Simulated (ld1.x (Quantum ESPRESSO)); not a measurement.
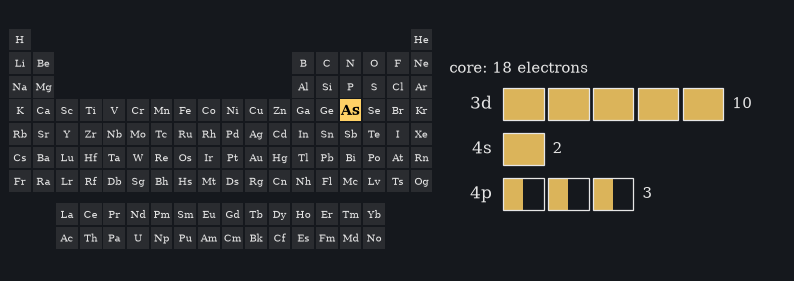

Left, the place of arsenic in the periodic table; right, the valence shells of the reference configuration: a box for each of the 2l + 1 orbitals, shaded by the share of the shell that is filled, with the electron count at the right.

**Pseudopotential generation for As (part 1 of 2)**

System: arsenic (As, Z = 33), core [Ar], reference valence 3d10 4s2 4p3, valence charge 15.
Method: TM potential, LDA (PZ), scalar-relativistic, made with ld1.x (Quantum ESPRESSO) 7.5.

**Input**
```
 &input
   title='As', zed=33., rel=1, dft='PZ', iswitch=3,
   config='[Ar] 3d10 4s2 4p3',
   nld=3, rlderiv=2.30, eminld=-5.0, emaxld=5.0, deld=0.02
 /
 &inputp
   pseudotype=2, tm=.true., lloc=0,
   nlcc=.false.,
   file_pseudopw='As.UPF', file_wfcaegen='ae.wfc', file_wfcncgen='nc.wfc', file_beta='beta', file_chi='chi'
 /
3
4P  2  1   3.00   0.00  2.12  2.12  0.0
3D  3  2  10.00   0.00  0.92  0.92  0.0
4S  1  0   2.00   0.00  1.26  1.26  0.0
 &test
   configts(1)='3d10 4s2 4p3'
 /
```

**Input of the test run**
```
 &input
   title='As', zed=33., rel=1, dft='PZ', iswitch=2,
   config='[Ar] 3d10 4s2 4p3'
 /
 &test
   file_pseudo='As.UPF', nconf=10,
   configts(1)='3d10 4s2 4p3',
   configts(2)='3d10 4s2 4p2',
   configts(3)='3d10 4s2 4p1',
   configts(4)='3d10 4s2 4p0',
   configts(5)='3d10 4s2 4p3.3',
   configts(6)='3d9 4s2 4p3',
   configts(7)='3d9 4s2 4p4',
   configts(8)='3d10 4s1 4p3',
   configts(9)='3d10 4s2 4p3', lsdts(9)=1,
   configts(10)='3d10 4s2 4p2', lsdts(10)=1
 /
```

Hardware: 1 CPU thread, shared host.

Command:
```bash
ld1.x < As.in > As.out
```

**Log**
```
     Program LD1 v.7.5
     --------------------------- All-electron run ----------------------------

     As
     scalar relativistic calculation

     atomic number is 33.00
     dft =PZ   lsd =0 sic =0 latt =0  beta=0.20 tr2=1.0E-14
     Exchange-correlation= PZ
                           (   1   1   0   0   0   0   0)
     mesh =1209 r(mesh) =  99.83237 a.u. xmin = -7.00 dx = 0.01250
     1 Ry =  13.60569312 eV, c = 137.03599908

     n l     nl                  e(Ry)          e(Ha)          e(eV)
     1 0     1S 1( 2.00)      -859.8456      -429.9228    -11698.7957
     2 0     2S 1( 2.00)      -109.0973       -54.5486     -1484.3438
     2 1     2P 1( 6.00)       -95.7674       -47.8837     -1302.9813
     3 0     3S 1( 2.00)       -13.9278        -6.9639      -189.4976
     3 1     3P 1( 6.00)        -9.8057        -4.9028      -133.4130
     3 2     3D 1(10.00)        -3.0056        -1.5028       -40.8935
     4 0     4S 1( 2.00)        -1.0806        -0.5403       -14.7027
     4 1     4P 1( 3.00)        -0.3930        -0.1965        -5.3475

     final scf error:  7.8E-15 reached in  28 iterations

     Etot =   -4515.501452 Ry,   -2257.750726 Ha,  -61436.527055 eV

     Ekin =    4600.780690 Ry,    2300.390345 Ha,   62596.810194 eV
     Encl =  -10890.482353 Ry,   -5445.241176 Ha, -148172.560854 eV
     Eh   =    1935.205793 Ry,     967.602896 Ha,   26329.816144 eV
     Exc  =    -161.005582 Ry,     -80.502791 Ha,   -2190.592539 eV

     normalization and overlap integrals

     s(1S/1S) =  1.000000  <r> =   0.0456  <r2> =    0.0028  r(max) =   0.0299
     s(2S/2S) =  1.000000  <r> =   0.2031  <r2> =    0.0486  r(max) =   0.1701
     s(2P/2P) =  1.000000  <r> =   0.1774  <r2> =    0.0385  r(max) =   0.1358
     s(3S/3S) =  1.000000  <r> =   0.5995  <r2> =    0.4144  r(max) =   0.5239
     s(3P/3P) =  1.000000  <r> =   0.6180  <r2> =    0.4492  r(max) =   0.5239
     s(3D/3D) =  1.000000  <r> =   0.6789  <r2> =    0.5836  r(max) =   0.4740
     s(4S/4S) =  1.000000  <r> =   1.9315  <r2> =    4.3058  r(max) =   1.6136
     s(4P/4P) =  1.000000  <r> =   2.5451  <r2> =    7.6983  r(max) =   1.9709

     ------------------------ End of All-electron run ------------------------

     --------------------- Generating NC pseudopotential ---------------------

      Generating local pot.: lloc=0, matching radius rcloc =   1.2600

      Wfc   4P  rcut= 2.124  Using Troullier-Martins method

      Wfc   3D  rcut= 0.931  Using Troullier-Martins method

     ------------------- End of pseudopotential generation -------------------

     --------------------------- All-electron run ----------------------------

     As
     scalar relativistic calculation

     atomic number is 33.00
     dft =PZ   lsd =0 sic =0 latt =0  beta=0.20 tr2=1.0E-14
     Exchange-correlation= PZ
                           (   1   1   0   0   0   0   0)
     mesh =1209 r(mesh) =  99.83237 a.u. xmin = -7.00 dx = 0.01250
     1 Ry =  13.60569312 eV, c = 137.03599908

     n l     nl                  e(Ry)          e(Ha)          e(eV)
     1 0     1S 1( 2.00)      -859.8456      -429.9228    -11698.7957
     2 0     2S 1( 2.00)      -109.0973       -54.5486     -1484.3438
     2 1     2P 1( 6.00)       -95.7674       -47.8837     -1302.9813
     3 0     3S 1( 2.00)       -13.9278        -6.9639      -189.4976
     3 1     3P 1( 6.00)        -9.8057        -4.9028      -133.4130
     3 2     3D 1(10.00)        -3.0056        -1.5028       -40.8935
     4 0     4S 1( 2.00)        -1.0806        -0.5403       -14.7027
     4 1     4P 1( 3.00)        -0.3930        -0.1965        -5.3475

     final scf error:  7.8E-15 reached in  28 iterations

     Etot =   -4515.501452 Ry,   -2257.750726 Ha,  -61436.527055 eV

     Ekin =    4600.780690 Ry,    2300.390345 Ha,   62596.810194 eV
     Encl =  -10890.482353 Ry,   -5445.241176 Ha, -148172.560854 eV
     Eh   =    1935.205793 Ry,     967.602896 Ha,   26329.816144 eV
     Exc  =    -161.005582 Ry,     -80.502791 Ha,   -2190.592539 eV

     normalization and overlap integrals

     s(1S/1S) =  1.000000  <r> =   0.0456  <r2> =    0.0028  r(max) =   0.0299
     s(2S/2S) =  1.000000  <r> =   0.2031  <r2> =    0.0486  r(max) =   0.1701
     s(2P/2P) =  1.000000  <r> =   0.1774  <r2> =    0.0385  r(max) =   0.1358
     s(3S/3S) =  1.000000  <r> =   0.5995  <r2> =    0.4144  r(max) =   0.5239
     s(3P/3P) =  1.000000  <r> =   0.6180  <r2> =    0.4492  r(max) =   0.5239
     s(3D/3D) =  1.000000  <r> =   0.6789  <r2> =    0.5836  r(max) =   0.4740
     s(4S/4S) =  1.000000  <r> =   1.9315  <r2> =    4.3058  r(max) =   1.6136
     s(4P/4P) =  1.000000  <r> =   2.5451  <r2> =    7.6983  r(max) =   1.9709

     ------------------------ End of All-electron run ------------------------

     Computing logarithmic derivative in   2.30427
     Computing logarithmic derivative in   2.30427
     Computing the partial wave expansion
       no projector for channel:   0
     R is outside the sphere for l=    1 j= 0.00
     R is outside the sphere for l=    2 j= 0.00

     ---------------------- Testing the pseudopotential ----------------------

     As
     scalar relativistic calculation

     atomic number is 33.00   valence charge is 15.00
     dft =PZ   lsd =0 sic =0 latt =0  beta=0.20 tr2=1.0E-14
     mesh =1209 r(mesh) =  99.83237 xmin = -7.00 dx = 0.01250

     n l     nl             e AE (Ry)        e PS (Ry)    De AE-PS (Ry)
     3 2     3D   1(10.00)       -3.00561       -3.00566        0.00004
     1 0     4S   1( 2.00)       -1.08063       -1.08062       -0.00000
     2 1     4P   1( 3.00)       -0.39303       -0.39303        0.00000

     eps = 1.2E-15  iter = 14

     Etot =   -4515.501452 Ry,   -2257.750726 Ha,  -61436.527055 eV
     Etotps =  -219.324957 Ry,    -109.662478 Ha,   -2984.068055 eV

     Ekin =     289.160525 Ry,     144.580263 Ha,    3934.229373 eV
     Encl =    -367.341751 Ry,    -183.670875 Ha,   -4997.939132 eV
     Ehrt =     193.783412 Ry,      96.891706 Ha,    2636.557633 eV
     Ecxc =     -24.858551 Ry,     -12.429276 Ha,    -338.217818 eV
     Epseu=    -310.068592 Ry,    -155.034296 Ha,   -4218.698111 eV

     ---------------------- End of pseudopotential test ----------------------
```

**Output of the test run (extracts)**
```
     ---------------------- Testing the pseudopotential ----------------------

     As
     scalar relativistic calculation

     atomic number is 33.00   valence charge is 15.00
     dft =PZ   lsd =0 sic =0 latt =0  beta=0.20 tr2=1.0E-14
     mesh =1209 r(mesh) =  99.83237 xmin = -7.00 dx = 0.01250

     n l     nl             e AE (Ry)        e PS (Ry)    De AE-PS (Ry)
     3 2     3D   1(10.00)       -3.00561       -3.00566        0.00004
     1 0     4S   1( 2.00)       -1.08063       -1.08062       -0.00001
     2 1     4P   1( 3.00)       -0.39303       -0.39303        0.00000

     eps = 9.2E-15  iter = 16

     Etot =   -4515.501452 Ry,   -2257.750726 Ha,  -61436.527055 eV
     Etotps =  -219.324957 Ry,    -109.662478 Ha,   -2984.068054 eV

     Ekin =     289.160527 Ry,     144.580264 Ha,    3934.229395 eV
     Encl =    -367.341751 Ry,    -183.670875 Ha,   -4997.939131 eV
     Ehrt =     193.783412 Ry,      96.891706 Ha,    2636.557634 eV
     Ecxc =     -24.858551 Ry,     -12.429276 Ha,    -338.217818 eV
     Epseu=    -310.068594 Ry,    -155.034297 Ha,   -4218.698134 eV

     ---------------------- End of pseudopotential test ----------------------

     ---------------------- Testing the pseudopotential ----------------------

     As
     scalar relativistic calculation

     atomic number is 33.00   valence charge is 15.00
     dft =PZ   lsd =0 sic =0 latt =0  beta=0.20 tr2=1.0E-14
     mesh =1209 r(mesh) =  99.83237 xmin = -7.00 dx = 0.01250

     n l     nl             e AE (Ry)        e PS (Ry)    De AE-PS (Ry)
     3 2     3D   1(10.00)       -3.72460       -3.72063       -0.00397
     1 0     4S   1( 2.00)       -1.73510       -1.73521        0.00011
     2 1     4P   1( 2.00)       -0.99552       -0.99563        0.00012

     eps = 3.0E-15  iter = 16

     Etot =   -4514.816057 Ry,   -2257.408029 Ha,  -61427.201784 eV
     Etotps =  -218.639381 Ry,    -109.319690 Ha,   -2974.740322 eV
     dEtot_ae =       0.685395 Ry
     dEtot_ps =       0.685576 Ry,   Delta E=      -0.000181 Ry

     Ekin =     288.888948 Ry,     144.444474 Ha,    3930.534379 eV
     Encl =    -356.583013 Ry,    -178.291506 Ha,   -4851.559047 eV
     Ehrt =     183.670085 Ry,      91.835043 Ha,    2498.958817 eV
     Ecxc =     -24.342649 Ry,     -12.171325 Ha,    -331.198614 eV
     Epseu=    -310.272753 Ry,    -155.136376 Ha,   -4221.475857 eV

     ---------------------- End of pseudopotential test ----------------------

     ---------------------- Testing the pseudopotential ----------------------

     As
     scalar relativistic calculation

     atomic number is 33.00   valence charge is 15.00
     dft =PZ   lsd =0 sic =0 latt =0  beta=0.20 tr2=1.0E-14
     mesh =1209 r(mesh) =  99.83237 xmin = -7.00 dx = 0.01250

     n l     nl             e AE (Ry)        e PS (Ry)    De AE-PS (Ry)
     3 2     3D   1(10.00)       -4.57524       -4.56222       -0.01302  !
     1 0     4S   1( 2.00)       -2.48256       -2.48219       -0.00038
     2 1     4P   1( 1.00)       -1.68735       -1.68691       -0.00044

     eps = 5.7E-15  iter = 14

     Etot =   -4513.481142 Ry,   -2256.740571 Ha,  -61409.039328 eV
     Etotps =  -217.304328 Ry,    -108.652164 Ha,   -2956.575998 eV
     dEtot_ae =       2.020311 Ry
     dEtot_ps =       2.020629 Ry,   Delta E=      -0.000318 Ry

     Ekin =     288.505595 Ry,     144.252797 Ha,    3925.318583 eV
     Encl =    -343.921206 Ry,    -171.960603 Ha,   -4679.286381 eV
     Ehrt =     172.548633 Ry,      86.274317 Ha,    2347.643755 eV
     Ecxc =     -23.748387 Ry,     -11.874193 Ha,    -323.113259 eV
     Epseu=    -310.688964 Ry,    -155.344482 Ha,   -4227.138695 eV

     ---------------------- End of pseudopotential test ----------------------

     ---------------------- Testing the pseudopotential ----------------------

     As
     scalar relativistic calculation

     atomic number is 33.00   valence charge is 15.00
     dft =PZ   lsd =0 sic =0 latt =0  beta=0.20 tr2=1.0E-14
     mesh =1209 r(mesh) =  99.83237 xmin = -7.00 dx = 0.01250

     n l     nl             e AE (Ry)        e PS (Ry)    De AE-PS (Ry)
     3 2     3D   1(10.00)       -5.53221       -5.50179       -0.03042  !
     1 0     4S   1( 2.00)       -3.29733       -3.29447       -0.00285
     2 1     4P   1( 0.00)       -2.44402       -2.44063       -0.00340

     eps = 5.4E-15  iter = 11

     Etot =   -4511.420230 Ry,   -2255.710115 Ha,  -61380.999204 eV
     Etotps =  -215.244716 Ry,    -107.622358 Ha,   -2928.553552 eV
     dEtot_ae =       4.081222 Ry
     dEtot_ps =       4.080241 Ry,   Delta E=       0.000981 Ry

     Ekin =     288.026339 Ry,     144.013169 Ha,    3918.797975 eV
     Encl =    -329.782934 Ry,    -164.891467 Ha,   -4486.925396 eV
     Ehrt =     160.964175 Ry,      80.482087 Ha,    2190.029164 eV
     Ecxc =     -23.120051 Ry,     -11.560025 Ha,    -314.564316 eV
     Epseu=    -311.332245 Ry,    -155.666122 Ha,   -4235.890979 eV

     ---------------------- End of pseudopotential test ----------------------

     ---------------------- Testing the pseudopotential ----------------------

     As
     scalar relativistic calculation

     atomic number is 33.00   valence charge is 15.00
     dft =PZ   lsd =0 sic =0 latt =0  beta=0.20 tr2=1.0E-14
     mesh =1209 r(mesh) =  99.83237 xmin = -7.00 dx = 0.01250

     n l     nl             e AE (Ry)        e PS (Ry)    De AE-PS (Ry)
     3 2     3D   1(10.00)       -2.82242       -2.82299        0.00058
     1 0     4S   1( 2.00)       -0.90892       -0.90887       -0.00005
     2 1     4P   1( 3.30)       -0.23542       -0.23538       -0.00003

     eps = 8.3E-15  iter = 20

     Etot =   -4515.595388 Ry,   -2257.797694 Ha,  -61437.805118 eV
     Etotps =  -219.418896 Ry,    -109.709448 Ha,   -2985.346168 eV
     dEtot_ae =      -0.093936 Ry
     dEtot_ps =      -0.093940 Ry,   Delta E=       0.000004 Ry

     Ekin =     289.215041 Ry,     144.607520 Ha,    3934.971092 eV
     Encl =    -370.090179 Ry,    -185.045089 Ha,   -5035.333401 eV
     Ehrt =     196.489381 Ry,      98.244690 Ha,    2673.374217 eV
     Ecxc =     -24.989163 Ry,     -12.494581 Ha,    -339.994880 eV
     Epseu=    -310.043976 Ry,    -155.021988 Ha,   -4218.363195 eV

     ---------------------- End of pseudopotential test ----------------------

     ---------------------- Testing the pseudopotential ----------------------

     As
     scalar relativistic calculation

     atomic number is 33.00   valence charge is 15.00
     dft =PZ   lsd =0 sic =0 latt =0  beta=0.20 tr2=1.0E-14
     mesh =1209 r(mesh) =  99.83237 xmin = -7.00 dx = 0.01250

     n l     nl             e AE (Ry)        e PS (Ry)    De AE-PS (Ry)
     3 2     3D   1( 9.00)       -4.55063       -4.68624        0.13561  !
     1 0     4S   1( 2.00)       -1.93774       -1.94830        0.01057  !
     2 1     4P   1( 3.00)       -1.13116       -1.12416       -0.00700  !

     eps = 2.5E-15  iter = 13

     Etot =   -4511.746206 Ry,   -2255.873103 Ha,  -61385.434322 eV
     Etotps =  -215.501253 Ry,    -107.750626 Ha,   -2932.043911 eV
     dEtot_ae =       3.755247 Ry
     dEtot_ps =       3.823704 Ry,   Delta E=      -0.068457 Ry

     Ekin =     271.458617 Ry,     135.729309 Ha,    3693.382644 eV
     Encl =    -348.468338 Ry,    -174.234169 Ha,   -4741.153265 eV
     Ehrt =     173.353922 Ry,      86.676961 Ha,    2358.600268 eV
     Ecxc =     -23.109889 Ry,     -11.554944 Ha,    -314.426057 eV
     Epseu=    -288.735566 Ry,    -144.367783 Ha,   -3928.447501 eV

     ---------------------- End of pseudopotential test ----------------------
```

(Continued in part 2.) Outcome of the run: generated, with a ghost state.

Run time: the calculation behind this took 1.6 s on one thread (processor not recorded).
